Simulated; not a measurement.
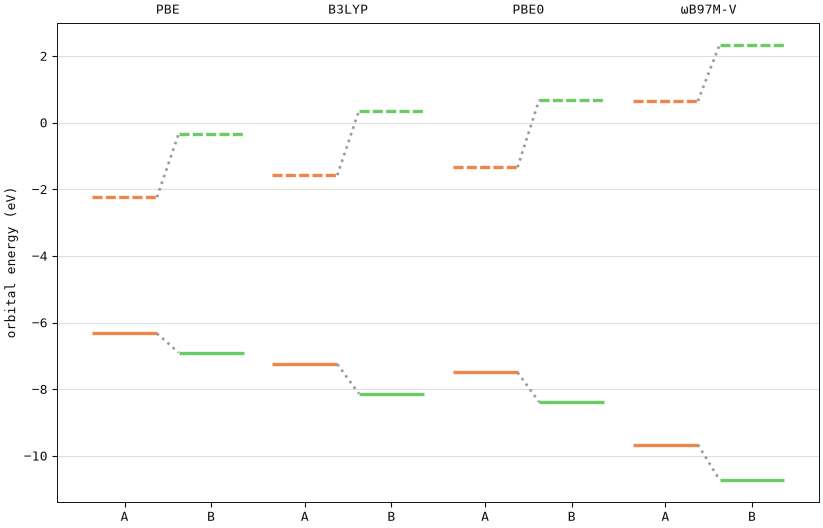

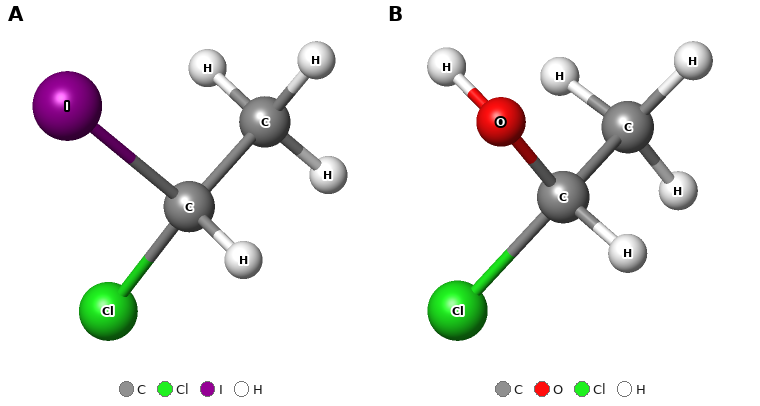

One change: A, C₂H₄ClI (SMILES C[C@H](Cl)I), becomes B, C₂H₅ClO (SMILES C[C@@H](O)Cl). I on C is replaced by OH. HOMO (solid) and LUMO (dashed) computed in def2-TZVPP at PBE0-D4/def2-TZVP geometries, both minima by their frequencies, gas phase. Empty levels above zero depend strongly on the basis.

What does the change do to HOMO and LUMO?

Answer. PBE: the HOMO falls by 0.58 eV, the LUMO rises by 1.89 eV, and the separation goes from 4.09 to 6.56 eV. B3LYP: the HOMO falls by 0.89 eV, the LUMO rises by 1.93 eV, and the separation goes from 5.67 to 8.49 eV. PBE0: the HOMO falls by 0.89 eV, the LUMO rises by 2.03 eV, and the separation goes from 6.16 to 9.08 eV. ωB97M-V: the HOMO falls by 1.06 eV, the LUMO rises by 1.68 eV, and the separation goes from 10.31 to 13.05 eV.

Do the functionals agree on the effect?

Answer. They agree on the direction for both levels; the HOMO shift lies between −1.06 and −0.58 eV and the LUMO shift between 1.68 and 2.03 eV, while the separations themselves differ by up to 6.5 eV between functionals.

Note: core potentials past krypton; spin-orbit coupling is left out, and with I it can shift these values.
